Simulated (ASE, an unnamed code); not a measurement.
# Twisted Zr2CO2 MXene bilayer, 21.79° (70 atoms): cost and accuracy of settings, part 2 of 3

One fixed geometry of twisted Zr2CO2 MXene bilayer, 21.79° (70 atoms) is solved on a ladder of settings. A setting counts as converged where the r.m.s. difference of forces stays under 1 % of the r.m.s. force.

unnamed code; Kohn-Sham DFT, PBE+D4, PAW (set soft_2), plane waves.

The cell: 14 C, 28 Zr and 28 O. Sampling is at Γ alone, for a cell whose shortest periodic width is 8 Å.

So far. Step 3 (Accuracy high): Forces differ from the reference by 0.001 meV/Å r.m.s., 3.0e-4 % of their size. The change had no effect here: energy, forces and cycles are those of the reference. Step 4 (Dispersion D3(BJ)): Forces differ from the reference by 25 meV/Å r.m.s., 10 % of their size.

### Step 5. Isolated slab (cell lengthened by the program)

Periodic images along the normal couple through the vacuum; this run cuts them off.

This step: Kohn-Sham DFT, PBE+D4, PAW (set soft_2), plane waves (unnamed code).

input.yaml reads:

```yaml
crystal:
  lattice:
    - [8.7574, 0.0, 0.0]
    - [-4.3787, 7.58413, 0.0]
    - [0.0, 0.0, 28.11]
  atoms:
    [... the 70 atom lines of step 2 ...]
  periodic: [true, true, false]
kpoints:
  mp_grid: { grid: [1, 1, 1] }
hamiltonian:
  xc: pbe
  dispersion: d4
scf:
  occupations: { method: fixed }
output:
  forces: true
  populations: true
  dos:
    method: { smearing: { sigma: 0.15 } }
    de: 0.1
    projected:
      site_lists:
        C: [C]
        O: [O]
        Zr: [Zr]
        layer_1: [0, 1, 2, 3, 4, 5, 6, 7, 8, 9, 10, 11, 12, 13, 14, 15, 16, 17, 18, 19, 20, 21, 22, 23, 24, 25, 26, 27, 28, 29, 30, 31, 32, 33, 34]
        layer_2: [35, 36, 37, 38, 39, 40, 41, 42, 43, 44, 45, 46, 47, 48, 49, 50, 51, 52, 53, 54, 55, 56, 57, 58, 59, 60, 61, 62, 63, 64, 65, 66, 67, 68, 69]
  eigenvalues: true
  write_density: true
  write_potential: true
  volumetric_format: npy
```

Run with:

```sh
$ dft run input.yaml --threads 4 --pin off --max-ram 8192MiB --backend cpu --events-out ev --progress --plain --runs-dir out
```

Numbers of over 12 decimals in the logs are rounded to 6 here.

Log:

```text
Warning: crystal.periodic: the lattice vector that does not repeat stood 0.000° off the slab's normal, 28.110 Å along it as the deck builds it. The run solves the slab on a vector along the normal, 48.071 Å long, with every atom where it was (on the deck's vector they left 15.97 Å outside them, and the widest stretch free of ions among them is 2.88 Å). [...]
crystal.periodic: the lattice vector that does not repeat stood 0.000° off the slab's normal, 28.110 Å along it as the deck builds it. The run solves the slab on a vector along the normal, 48.071 Å long, with every atom where it was (on the deck's vector they left 15.97 Å outside them, [...]
[...]
Crystal: 70 atoms, lattice volume = 3192.764 Å³
Basis set: ecut = 420 eV, 62531 PW (Γ), exchange–correlation on 120×120×648 points (8 copies of the dense FFT grid, shifted against one another)
Bands: 350, of which v1, the nominal top of the filled ones, is band 280 counted from 1 (279 counted from 0)
Symmetry: 1 space group operations
[...]
k-points: 1
[...]
SCF iter   1: F=—  HF=-136646.659814 eV  |F-HF|=—  |Δ(HF+E_count)|=         —  Δρ=3.40e-3  dr2=5.10e-1  ethr=1.77e-3  ⟨swp⟩=7.0  Hψ=1624  notcnv=0  defer=59
[...]
SCF iter  11: F=—  HF=-136646.606240 eV  |F-HF|=—  |Δ(HF+E_count)|=   2.17e-8  Δρ=3.31e-6  dr2=8.53e-7  ethr=4.82e-10  ⟨swp⟩=2.0  Hψ=326  notcnv=0  defer=67
SCF iter  12: F=-136646.606240 eV  HF=-136646.606240 eV  |F-HF|=4.48e-8  |Δ(HF+E_count)|=   4.42e-8  Δρ=1.37e-6  dr2=7.41e-8  ethr=1.79e-11  ⟨swp⟩=29.0  Hψ=4766  notcnv=0
SCF 1 converged in 12 iterations: F = -136646.606240 eV  dr2 = 7.41e-8
[...]
SCF converged after 12 iterations
Free energy (F): -136646.606240 eV
[...]
Internal energy: -136646.606240 eV  (E = F + TS)
E sigma→0 (E₀):  -136646.606240 eV
Fermi energy:    -5.552145 eV
[...]
Σ components = -136646.606240   (vs F -136646.606240, Δ=0.00e0)
--- Forces (eV/Å), atoms counted from 1 ---
  atom   1  C     -0.07714120     0.10440229     0.19115746
  atom   2  Zr     0.18139025     0.12899416     0.38505839
  atom   3  Zr    -0.31248613     0.26614435    -0.31881948
  atom   4  O     -0.17562603    -0.02657292     0.32469941
[...]
atom  70  O     -0.00768727     0.00951339     0.23612179
  max |Σ_I F_I| component: 3.85e-4 eV/Å
--- Band table (eV) ---
[...]
° read free of the cell's end (the report's vacuum.weakly_bound_levels)
--- Löwdin populations: 70 sites ---
  site symbol       q [e]
     0      C      4.8981
     1     Zr     10.8416
     2     Zr     10.8330
[...]
69      O      6.6365
  spilling = 0.004007 (of n_electrons = 560.000000)
```

Wall time 29 s (4 threads of Intel Xeon Platinum 8559C (Emerald Rapids), shared host); peak memory 3.5 GiB.

The program notes that it set the height of the cell itself.

Forces differ from the reference by 2.7 meV/Å r.m.s., 1.1 % of their size; the energy by +0.15 meV/atom and the gap by -0.019 eV. It took 2.2 times the reference's time (shared host, so rough).

Read from the output:

```yaml
free_energy: -136646.6062 eV
free_energy_per_atom: -1952.0944 eV/atom
scf_cycles: 12
r_m_s_force_component: 0.2463 eV/Å
longest_force: 0.951 eV/Å
fermi_energy: -5.552 eV
spacing_of_highest_filled_and_lowest_empty_level: 1.5 eV
potential_4p5_a_over_the_upper_face: 5.468 eV
potential_4p5_a_under_the_lower_face: 5.635 eV
spilling_of_the_projection: 0.004007
```

Length of the force by element:

```
element  coordination  atoms  mean length of the force (eV/Å)  spread   least   most
      C           all     14                            0.210  0.0919  0.0889  0.448
      O           all     28                            0.212  0.0836  0.0749  0.421
     Zr           all     28                            0.593   0.157   0.276  0.951
```

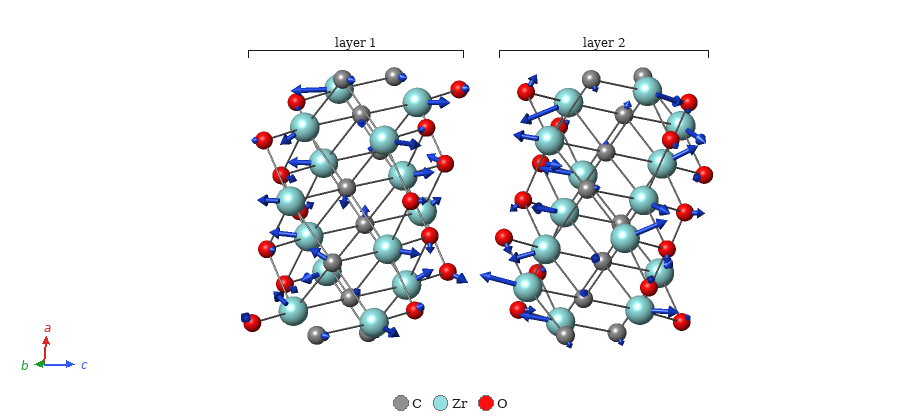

Forces as arrows; the longest in the cell is 0.951 eV/Å. Some periodic images of atoms are drawn too.

Löwdin charges by element (they lack the spilled electrons, 0.032 e an atom on average):

```
element  coordination  atoms  mean charge (e)  spread   least    most
      C           all     14           -0.898  0.0015  -0.901  -0.895
      O           all     28           -0.635  0.0051  -0.645  -0.621
     Zr           all     28             1.16  0.0058    1.15    1.18
```

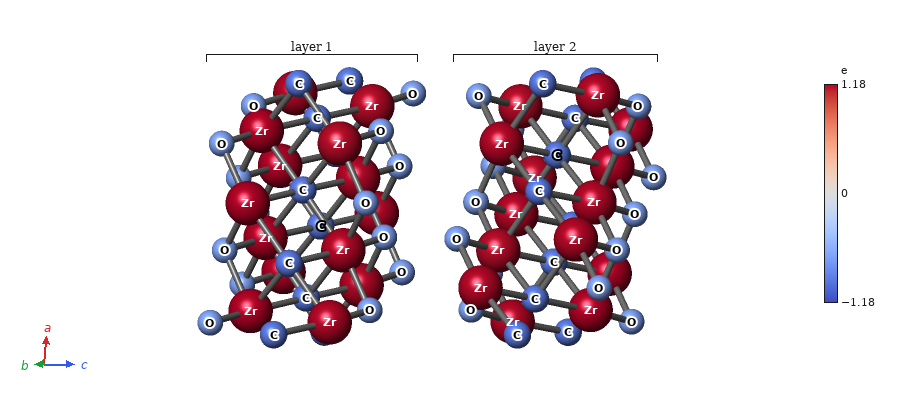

Atoms coloured by Löwdin charge. Some periodic images of atoms are drawn too.

By region:

```
 region  atoms  mean length of the force (eV/Å)
layer 1     35                            0.343
layer 2     35                            0.385
```

Density of states as counts of states in windows of 1 eV (from the Fermi level), total and the larger projections:

```
from (eV)  to (eV)  total  layer 2  layer 1  Zr d   O p   C p   C s
      -14      -10    0.0      0.0      0.0   0.0   0.0   0.0   0.0
      -10       -9   27.3     13.9     13.3   5.8   0.4   0.1  16.2
       -9       -8    0.7      0.0      0.7   0.2   0.0   0.0   0.4
       -8       -6    0.0      0.0      0.0   0.0   0.0   0.0   0.0
       -6       -5    7.9      5.5      2.3   2.2   4.3   0.8   0.0
       -5       -4   94.0     48.4     45.3  23.9  59.5   5.5   0.5
       -4       -3   66.1     29.6     35.9  11.0  47.1   4.1   1.0
       -3       -2   24.2     12.4     11.6   6.7   8.5   7.9   0.0
       -2       -1   50.1     24.6     24.8  12.2  11.8  23.5   0.1
       -1        0    7.1      4.0      2.9   0.7   2.0   4.0   0.0
        0        1    2.6      0.4      2.1   0.3   0.7   1.6   0.0
        1        2   31.4     15.7     15.1  24.3   4.5   1.9   0.0
        2        3    7.6      4.4      2.7   5.6   1.1   0.3   0.0
        3        4   62.9     31.9     30.1  50.7   5.0   4.7   0.0
```

With fixed occupations the program's Fermi level is the highest filled level; weight inside the gap is the broadening of levels at its edges.

Between -26 and -14 eV lie 56 more states.

The stored curve holds about 336 of the 560 electrons; the rest, give or take the few that broadening carries across the Fermi level, lie in deeper levels below its range.

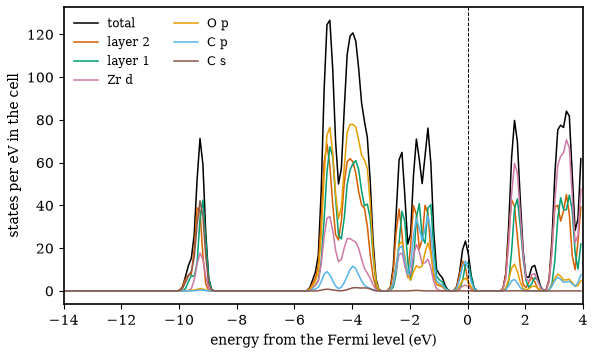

Total and projected density of states, with the broadening of the input.

The levels nearest the highest filled one (over half full), pooled over k-points and spins:

```
level less the highest filled one (eV)  occupation
                                 -1.23           2
                                -0.937           2
                                -0.166           2
                                -0.145           2
                               -0.0243           2
                                     0           2
                                  1.50           0
                                  1.51           0
                                  1.51           0
                                  1.54           0
                                  1.57           0
                                  1.58           0
```

Planar average of the electrostatic potential energy along the normal, with the Fermi level as zero, after a running mean with a triangular window 4 Å wide at its base:

```
height (Å)  potential energy (eV)
       0.0                   5.64
       1.9                   5.64
       3.9                   5.63
       5.8                   5.33
       7.7                  -3.93
       9.6                  -9.65
      11.6                 -10.20
      13.4                  -0.79
      15.3                  -4.48
      17.2                  -9.75
      19.1                 -10.28
      21.1                   0.89
      23.0                   5.44
      24.9                   5.47
      26.9                   5.47
      28.8                   5.47
      30.7                   5.47
      32.6                   5.47
      34.6                   5.47
      36.4                   5.47
      38.3                   5.57
      40.2                   5.63
      42.1                   5.64
      44.1                   5.64
      46.0                   5.64
      47.9                   5.64
```

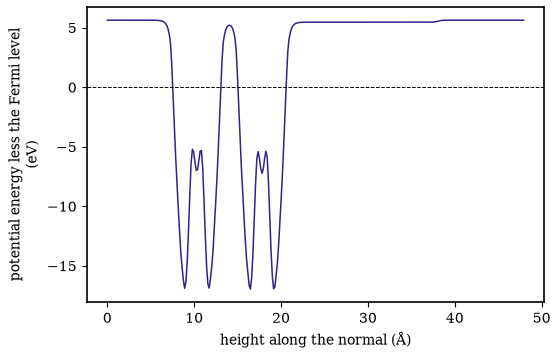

Planar average of the electrostatic potential energy; the dashed line is the Fermi level.

### Step 6. Functional r2SCAN+D4 (500 eV)

The meta-GGA r2SCAN uses the kinetic energy density as well as the density and its gradient. Besides, the parameters of the dispersion term change with the functional and the cutoff goes from 420 to 500 eV.

This step: Kohn-Sham DFT, r2SCAN+D4, PAW (set soft_2), plane waves (unnamed code).

input.yaml: that of step 5 with these lines changed.

```diff
@@ -7,3 +7,2 @@
     [... the 70 atom lines of step 2 ...]
-  periodic: [true, true, false]
 kpoints:
@@ -11,3 +10,3 @@
 hamiltonian:
-  xc: pbe
+  xc: r2scan
   dispersion: d4
@@ -17,5 +16,5 @@
   forces: true
-  populations: true
+  populations: intrinsic
   dos:
-    method: { smearing: { sigma: 0.15 } }
+    method: { smearing: { sigma: 0.08 } }
     de: 0.1
@@ -29,4 +28 @@
   eigenvalues: true
-  write_density: true
-  write_potential: true
-  volumetric_format: npy
```

Log:

```text
[...]
Crystal: 70 atoms, lattice volume = 1866.989 Å³
Basis set: ecut = 500 eV, 47275 PW (Γ), exchange–correlation on 256×256×864 points (64 copies of the dense FFT grid, shifted against one another)
Bands: 350, of which v1, the nominal top of the filled ones, is band 280 counted from 1 (279 counted from 0)
Symmetry: 1 space group operations
[...]
k-points: 1
[...]
SCF iter   1: F=—  HF=-137004.526309 eV  |F-HF|=—  |Δ(HF+E_count)|=         —  Δρ=1.10e-2  dr2=3.14e0  dr2_τ=4.55e0  ethr=1.77e-3  ⟨swp⟩=6.0  Hψ=1347  notcnv=0  defer=58
[...]
SCF iter   9: F=—  HF=-137005.706971 eV  |F-HF|=—  |Δ(HF+E_count)|=   4.68e-7  Δρ=5.74e-6  dr2=5.98e-7  dr2_τ=7.10e-8  ethr=5.26e-10  ⟨swp⟩=3.0  Hψ=505  notcnv=0  defer=52
SCF iter  10: F=-137005.706971 eV  HF=-137005.706971 eV  |F-HF|=1.92e-9  |Δ(HF+E_count)|=   1.78e-8  Δρ=1.93e-6  dr2=7.00e-8  dr2_τ=8.75e-9  ethr=1.79e-11  ⟨swp⟩=16.0  Hψ=2169  notcnv=0
SCF 1 converged in 10 iterations: F = -137005.706971 eV  dr2 = 7.00e-8
[...]
SCF converged after 10 iterations
Free energy (F): -137005.706971 eV
[...]
Internal energy: -137005.706971 eV  (E = F + TS)
E sigma→0 (E₀):  -137005.706971 eV
Fermi energy:    2.926827 eV
[...]
Σ components = -137005.706971   (vs F -137005.706971, Δ=0.00e0)
--- Forces (eV/Å), atoms counted from 1 ---
  atom   1  C     -0.08523716     0.11405749     0.19633162
  atom   2  Zr     0.19514145     0.12919665     0.65222464
  atom   3  Zr    -0.33085819     0.27709557    -0.57141235
  atom   4  O     -0.17727276    -0.03145528     0.17899989
[...]
atom  70  O     -0.00528262     0.00664923     0.40002990
  max |Σ_I F_I| component: 5.32e-4 eV/Å
--- Band table (eV) ---
[...]
--- intrinsic populations: 70 sites ---
  site symbol       q [e]
     0      C      5.0130
     1     Zr     10.7761
     2     Zr     10.7672
[...]
69      O      6.7253
  spilling = 0.000000 (of n_electrons = 560.000000)
```

It took 34 s on 4 threads; peak memory 5 GiB; 2.1 min of CPU time.

Forces differ from the reference by 115 meV/Å r.m.s., 47 % of their size; the gap by +0.30 eV. It took 34 s and 10 cycles; the reference's time can't be set against it, since the two runs asked for unlike analyses.

### Step 7. Changed: scf.eigensolver.kind = "davidson"

Changed here: scf.eigensolver.kind = "davidson".

This step: Kohn-Sham DFT, PBE+D4, PAW (set soft_2), plane waves (unnamed code).

input.yaml: that of step 6 with these lines changed.

```diff
@@ -10,3 +10,3 @@
 hamiltonian:
-  xc: r2scan
+  xc: pbe
   dispersion: d4
@@ -14,7 +14,8 @@
   occupations: { method: fixed }
+  eigensolver: { kind: davidson }
 output:
   forces: true
-  populations: intrinsic
+  populations: true
   dos:
-    method: { smearing: { sigma: 0.08 } }
+    method: { smearing: { sigma: 0.15 } }
     de: 0.1
```

Log:

```text
[...]
davidson cushion auto → on  (no smearing: the cushion is to keep the highest requested band from converging to the state above it; pin scf.eigensolver.cushion to override)
Crystal: 70 atoms, lattice volume = 1866.989 Å³
Basis set: ecut = 420 eV, 36555 PW (Γ), exchange–correlation on 120×120×384 points (8 copies of the dense FFT grid, shifted against one another)
Bands: 350, of which v1, the nominal top of the filled ones, is band 280 counted from 1 (279 counted from 0)
Symmetry: 1 space group operations
[...]
k-points: 1
[...]
SCF iter   1: F=—  HF=-136646.658036 eV  |F-HF|=—  |Δ(HF+E_count)|=         —  Δρ=4.62e-3  dr2=5.46e-1  ethr=1.77e-3  ⟨swp⟩=6.0  Hψ=1602  notcnv=0
[...]
iter 5 solved again at ethr=1.64e-7 eV; its pass at ethr=3.27e-6 eV (dr2=9.19e-4 eV) is discarded
SCF iter   5: F=—  HF=-136646.616939 eV  |F-HF|=—  |Δ(HF+E_count)|=   1.16e-4  Δρ=1.61e-4  dr2=7.18e-4  ethr=1.64e-7  ⟨swp⟩=5.0  Hψ=1806  notcnv=0
eigensolver tolerance schedule: the retry pair's looser diagonalisation over-reported the residual by 0.28 of it (diagonalisation noise at 0.30 of the residual, at the tolerance the schedule requests for it); recorded, not acted on — ethr = c·dr2/N_el stays at c = 1.0e-1
SCF iter   6: F=—  HF=-136646.616898 eV  |F-HF|=—  |Δ(HF+E_count)|=   4.09e-5  Δρ=8.56e-5  dr2=1.57e-4  ethr=1.28e-7  ⟨swp⟩=4.0  Hψ=926  notcnv=0
SCF iter   7: F=—  HF=-136646.616880 eV  |F-HF|=—  |Δ(HF+E_count)|=   1.77e-5  Δρ=3.91e-5  dr2=4.14e-5  ethr=2.81e-8  ⟨swp⟩=4.0  Hψ=914  notcnv=0
[...]
SCF iter  11: F=—  HF=-136646.616637 eV  |F-HF|=—  |Δ(HF+E_count)|=   7.72e-8  Δρ=2.28e-6  dr2=1.40e-7  ethr=2.26e-11  ⟨swp⟩=5.0  Hψ=1030  notcnv=0
SCF iter  12: F=-136646.616637 eV  HF=-136646.616637 eV  |F-HF|=1.35e-8  |Δ(HF+E_count)|=   1.62e-8  Δρ=8.26e-7  dr2=1.71e-8  ethr=2.26e-11  ⟨swp⟩=4.0  Hψ=921  notcnv=0
SCF 1 converged in 12 iterations: F = -136646.616637 eV  dr2 = 1.71e-8
  Residual-converged pass: ⟨swp⟩=3.0  Hψ=619  notcnv=0  max |occ|·‖R‖ = 6.3e-6 eV (tolerance 6.7e-6 eV)  dr2=1.79e-8  dr2_onsite=6.92e-10  max |Δocc| = 0.0e0
[...]
SCF converged after 12 iterations
Free energy (F): -136646.616637 eV
[...]
Internal energy: -136646.616637 eV  (E = F + TS)
E sigma→0 (E₀):  -136646.616637 eV
Fermi energy:    3.108131 eV
[...]
Σ components = -136646.616637   (vs F -136646.616637, Δ=0.00e0)
--- Forces (eV/Å), atoms counted from 1 ---
  atom   1  C     -0.07719565     0.10440172     0.18787701
  atom   2  Zr     0.18142259     0.12897662     0.39077251
  atom   3  Zr    -0.31242873     0.26613232    -0.31303285
  atom   4  O     -0.17560821    -0.02654468     0.32063512
[...]
atom  70  O     -0.00770030     0.00949307     0.23193317
  max |Σ_I F_I| component: 7.90e-5 eV/Å
--- Band table (eV) ---
[...]
--- Löwdin populations: 70 sites ---
  site symbol       q [e]
     0      C      4.8981
     1     Zr     10.8414
     2     Zr     10.8332
[...]
69      O      6.6367
  spilling = 0.004007 (of n_electrons = 560.000000)
```

Elapsed: 23 s, on 4 threads; peak memory 2.3 GiB; 78 s of CPU time.

Forces differ from the reference by 0.013 meV/Å r.m.s., 0.0051 % of their size, well within a tolerance of 1 %. It took 23 s and 12 cycles; the reference's time can't be set against it, since the two runs asked for unlike analyses.

### Step 8. Cost against change

Differences are against the plane-wave reference (Kohn-Sham DFT, PBE+D4, PAW (set soft_2), plane waves), whose r.m.s. force component is 0.246 eV/Å. Energies are set beside the reference only for runs with its functional, potentials and electron count. Times are for 4 threads of Intel Xeon Platinum 8559C (Emerald Rapids), shared host. The reference's time includes grids, which some other runs skip.

```
                                           run  Δ force, r.m.s. (meV/Å)  share of r.m.s. force (%)  Δ energy (meV/atom)  Δ gap (eV)  cycles  time  host memory (GiB)
                                     reference                        -                          -                    -           -      11  14 s                2.2
                                 accuracy high                    0.001                     3.0e-4                    0           0      11  13 s                2.5
                             dispersion D3(BJ)                     25.0                       10.2                    -           0      11  13 s                2.2
isolated slab (cell lengthened by the program)                     2.73                       1.11                0.148     -0.0192      12  29 s                3.5
                 functional r2SCAN+D4 (500 eV)                      115                       46.9                    -       0.298      10  34 s                5.0
             scf.eigensolver.kind = "davidson"                    0.013                     0.0051                    0           0      12  23 s                2.3
```

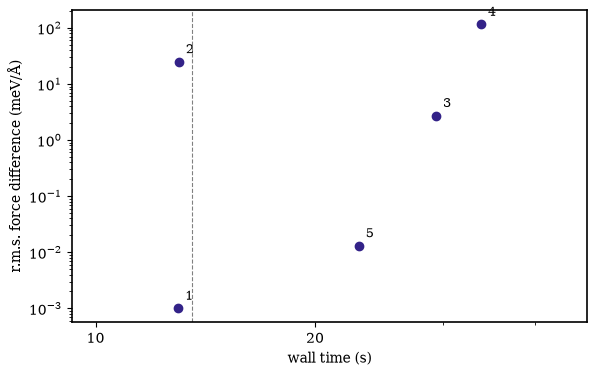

Force difference from the reference against wall time; the dashed line marks the reference's time. Points: 1 accuracy high; 2 dispersion D3(BJ); 3 isolated slab (cell lengthened by the program); 4 functional r2SCAN+D4 (500 eV); 5 scf.eigensolver.kind = "davidson".

[end of part 2 of 3]

[Logs are printed without paths, hosts, clocks, repeated set-up lines and the standing remarks that a program may print on its own settings, such as how far it seeks lower states.]

[Hosts, paths, dates, database ids (printed as entryN), source tags and the programs' standing remarks are cut or masked in the printed files.]
